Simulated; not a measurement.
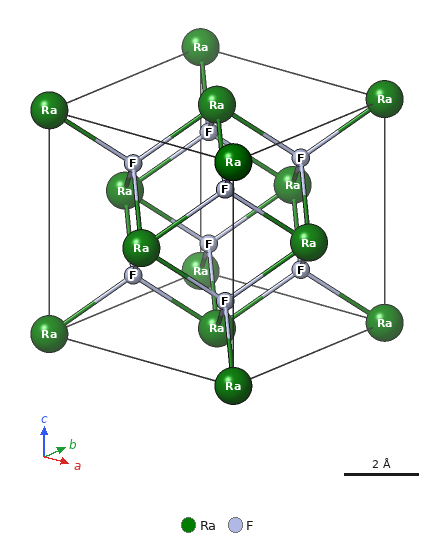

**Figure 1.** The structure (ball-and-stick view of the cell 4 times as large as that of the calculation, set on its symmetry axes, seen at an oblique angle). Near neighbours in the crystal (not all of them lie inside the picture): Ra has 8 F at 2.79 Å; F has 4 Ra at 2.79 Å.

## Run report: RaF$_{2}$, single-point calculation

RaF$_{2}$ (Fm-3m, 3 atoms in the cell), computed with DFT PBE, scalar-relativistic, plane waves, PAW, no spin polarisation.

It belongs to a series of runs on one base structure; here: volume 22.285 Å³/atom.

Output:
```
Engine: dft, aarch64-unknown-linux-gnu
Pseudopotentials: kind: paw
Pseudopotential: Ra, paw, valence charge 20, recommended cutoff 540 eV (normal), Ra.paw
Pseudopotential: F, paw, valence charge 7, recommended cutoff 420 eV (normal), F.paw
Functional definition: PBE
  parameter kappa = 0.804
  parameter beta = 0.06672455060314922
  exchange = pbe_x(kappa = kappa, mu = beta*pi^2/3)
  correlation = pbe_c(beta = beta)
Crystal: 3 atoms, lattice volume = 66.855 Å³
Basis set: ecut = 600 eV, 2229 PW (Γ), exchange–correlation on 90×90×90 points (8 copies of the dense FFT grid, shifted against one another)
Bands: 21, of which v1, the nominal top of the filled ones, is band 17 counted from 1 (16 counted from 0)
Symmetry: 48 space group operations
Space group: Fm-3m (ITA 225), of the structure as read, at distance tolerance 4.1e-5 Å
k-points: 47 of 1000
Non-local potential: Ra, projectors of the file, l = 0: 3, l = 1: 3, l = 2: 3, l = 3: 3
Non-local potential: F, projectors of the file, l = 0: 2, l = 1: 2, l = 2: 1
PAW form: soft (Blöchl's): semilocal exchange-correlation on the pseudo side does not see the compensation charge
PAW one-centre angular grid: Ra, 590 points (default); XC on 64 Gauss nodes
PAW one-centre angular grid: F, 110 points (default); XC on 64 Gauss nodes
Initial density: superposition of atomic densities (chi_scale 0.1, normalization cell, long waves kept (reshape's long-wave potential 0.00 eV rms))
Initial wavefunctions: pseudopotential atomic-orbital guess
Functional: x = pbe(κ = 0.804, μ = 0.2195149727645171), c = pbe(β = 0.06672455060314922)
SCF iter   1: F=—  HF=-16988.534340 eV  |F-HF|=—  |Δ(HF+E_count)|=         —  Δρ=2.17e-1  dr2=3.02e1  ethr=3.10e-3  ⟨swp⟩=10.3  Hψ=6805  notcnv=0
preconditioner: auto → none  [insulator: Δε(μ)=2.336 eV  Ē_g=12.764 eV  σ=0.050 eV  W_gap=1.00  n_scr=14 (ndim 8)  ℏωp=21.3 eV  f_vac=0.032  D(μ)=0.00/eV (n_scr^D=0)  ε∞_Penn≈3.8]
SCF iter   2: F=—  HF=-16985.253815 eV  |F-HF|=—  |Δ(HF+E_count)|=    3.28e0  Δρ=1.84e-1  dr2=1.45e1  ethr=3.10e-3  ⟨swp⟩=6.3  Hψ=3401  notcnv=0  defer=1
SCF iter   3: F=—  HF=-16980.780929 eV  |F-HF|=—  |Δ(HF+E_count)|=    4.47e0  Δρ=2.89e-2  dr2=5.19e-1  ethr=3.10e-3  ⟨swp⟩=4.3  Hψ=2607  notcnv=0
SCF iter   4: F=—  HF=-16980.749526 eV  |F-HF|=—  |Δ(HF+E_count)|=   3.14e-2  Δρ=1.54e-2  dr2=1.10e-1  ethr=1.53e-3  ⟨swp⟩=2.8  Hψ=2133  notcnv=0
SCF iter   5: F=—  HF=-16980.726937 eV  |F-HF|=—  |Δ(HF+E_count)|=   2.26e-2  Δρ=1.26e-3  dr2=9.20e-4  ethr=3.25e-4  ⟨swp⟩=3.4  Hψ=2008  notcnv=0
SCF iter   6: F=—  HF=-16980.727694 eV  |F-HF|=—  |Δ(HF+E_count)|=   7.57e-4  Δρ=2.91e-4  dr2=3.26e-5  ethr=2.71e-6  ⟨swp⟩=2.0  Hψ=1636  notcnv=0
SCF iter   7: F=—  HF=-16980.727739 eV  |F-HF|=—  |Δ(HF+E_count)|=   4.50e-5  Δρ=7.04e-5  dr2=3.43e-6  ethr=9.60e-8  ⟨swp⟩=2.2  Hψ=1513  notcnv=0
SCF iter   8: F=—  HF=-16980.727739 eV  |F-HF|=—  |Δ(HF+E_count)|=   3.39e-7  Δρ=2.77e-5  dr2=5.21e-7  ethr=1.01e-8  ⟨swp⟩=2.3  Hψ=1352  notcnv=0
SCF iter   9: F=-16980.727739 eV  HF=-16980.727739 eV  |F-HF|=1.14e-8  |Δ(HF+E_count)|=   1.24e-7  Δρ=4.22e-6  dr2=1.39e-8  ethr=2.94e-10  ⟨swp⟩=9.0  Hψ=5977  notcnv=0
SCF 1 converged in 9 iterations: F = -16980.727739 eV  dr2 = 1.39e-8
  greatest PAW one-centre occupation: 0.994 electrons in one spin orbital (limit 2), on the Ra atom at site 0 (counted from 0), in its partial waves of l = 2
```

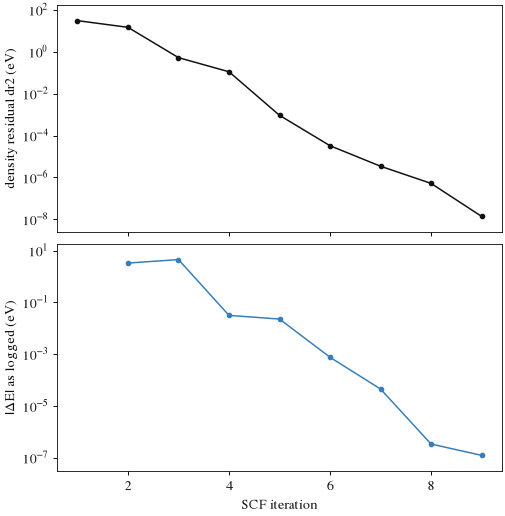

**Figure 2.** Convergence of the self-consistent field: density residual dr2 and size of the energy change against the SCF iteration. The residual falls at every step.

```
SCF converged after 9 iterations
Free energy (F): -16980.727739 eV
Harris-Foulkes:  -16980.727739 eV  (|F-HF|=1.14e-8)
Internal energy: -16980.727739 eV  (E = F + TS)
E sigma→0 (E₀):  -16980.727739 eV
Fermi energy:    7.372937 eV
--- Per-component energies (eV) ---
  E_band       = -610.440470
  E_kinetic    = 739.405176
  E_local      = -4154.276173  (includes V_loc(G=0)·N_el)
  E_nonlocal   = 632.170157
  E_hartree    = 1563.938772
  E_xc         = -760.083390
  E_vxc        = -401.964742  (∫ρ·V_xc dr)
  E_paw        = -11829.068691  (= ΣΔE_a)
  E_vpaw       = -553.648932  (= ΣTr[D̂ρ^β])
  E_aug_tail   = 0.000388  (compensation charges beyond the density's cutoff)
  E_ewald      = -3172.813977
  E_smearing   = -0.000000  (= −TS)
  E_closure    = 0.000000  (closes the sum)
  Σ components = -16980.727739   (vs F -16980.727739, Δ=0.00e0)
--- Forces (eV/Å), atoms counted from 1 ---
  atom   1  Ra    -0.00000000     0.00000000    -0.00000000
  atom   2  F      0.00000000    -0.00000000    -0.00000000
  atom   3  F      0.00000000    -0.00000000    -0.00000000
  max |Σ_I F_I| component: 2.31e-17 eV/Å
--- Stress (GPa, compression-positive) ---
        0.002161       0.000000       0.000000
        0.000000       0.002161       0.000000
        0.000000       0.000000       0.002161
  P = ⅓ Tr σ = 0.0022 GPa (0.022 kbar)
--- Band table (eV; the first three rows and the last of 47) ---
  k-point 0: bands = ["-54.3716", "-54.3716", "-54.3669", "-54.3669", "-54.3669", "-20.4974", "-14.5995", "-14.5307", "-2.0600", "-2.0600", "-2.0600", "3.0709", "3.0709", "3.0709", "4.2689", "4.2689", "4.2689", "10.3473", "14.0850", "14.0850", "16.0579"]
  k-point 1: bands = ["-54.3716", "-54.3716", "-54.3669", "-54.3669", "-54.3669", "-20.4894", "-14.6101", "-14.5370", "-2.0922", "-2.0796", "-2.0796", "3.1097", "3.1097", "3.1705", "4.1947", "4.2638", "4.2638", "10.5955", "14.0435", "14.0435", "15.9059"]
  k-point 2: bands = ["-54.3716", "-54.3716", "-54.3669", "-54.3669", "-54.3669", "-20.4684", "-14.6365", "-14.5553", "-2.1713", "-2.1295", "-2.1295", "3.2066", "3.2066", "3.4282", "4.0259", "4.2551", "4.2551", "11.2381", "13.9612", "13.9612", "15.5020"]
  k-point 46: bands = ["-54.3716", "-54.3715", "-54.3669", "-54.3669", "-54.3668", "-20.3834", "-14.7062", "-14.6634", "-2.5468", "-2.3433", "-2.1758", "3.1662", "4.0543", "4.0664", "4.0907", "4.1107", "4.1611", "11.8485", "14.2197", "14.5854", "14.9494"]
```

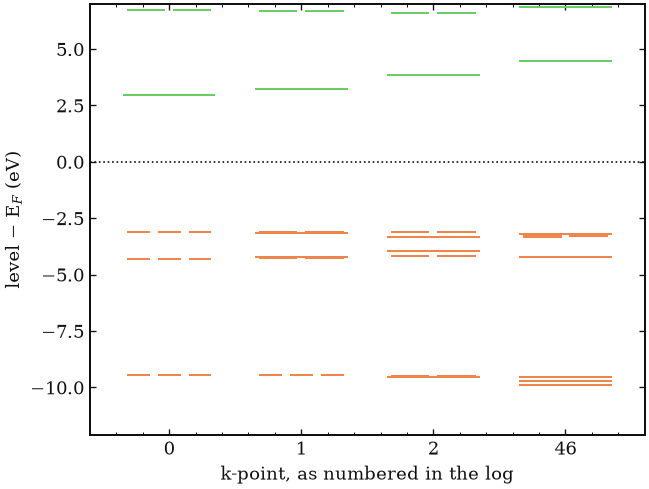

**Figure 3.** Kohn–Sham levels near the Fermi level (dotted) at the few k-points that the log prints; levels within 0.02 eV of each other stand side by side. Among these points the highest filled and lowest empty levels are 6.08 eV apart; the gap on the full mesh, 5.95 eV, has an edge at a point that isn't printed.

This output came from the following input.

Input file:
```yaml
crystal:
  lattice:
    - [0.0, 3.2213202043, 3.2213202043]
    - [3.2213202043, 0.0, 3.2213202043]
    - [3.2213202043, 3.2213202043, 0.0]
  atoms:
    - { symbol: Ra, position: [0.0, 0.0, 0.0] }
    - { symbol: F, position: [0.25, 0.25, 0.25] }
    - { symbol: F, position: [0.75, 0.75, 0.75] }
basis:
  ecutwfc: 600
  ecutrho_ratio: 5
kpoints:
  mp_grid: { grid: [10, 10, 10] }
hamiltonian:
  xc: pbe
scf:
  occupations: { method: gaussian, width: 0.05 }
output:
  forces: true
  stress: true
  eigenvalues: true
```

Launched with:
```bash
dft run input.yaml --threads 8 --pin off --max-ram 14336MiB --backend cpu --events-out ev --progress --plain --runs-dir out
```

Key numbers:

```csv
quantity,value
outcome,converged
space group (tolerance 0.01 Å),Fm-3m (225)
electrons treated,34
free energy,−16980.7277 eV
Fermi energy,7.373 eV
gap on the k-point mesh,5.95 eV
pressure,0.00 GPa
largest force (length of the vector),under 0.001 eV/Å
hardware,"8 threads of Arm Neoverse V1, 24 GiB of memory available, shared host"
wall time,1.5 s (CPU time 10 s)
peak memory,0.62 GiB
```

Notes:

Spin–orbit coupling is left out, which matters for Ra.
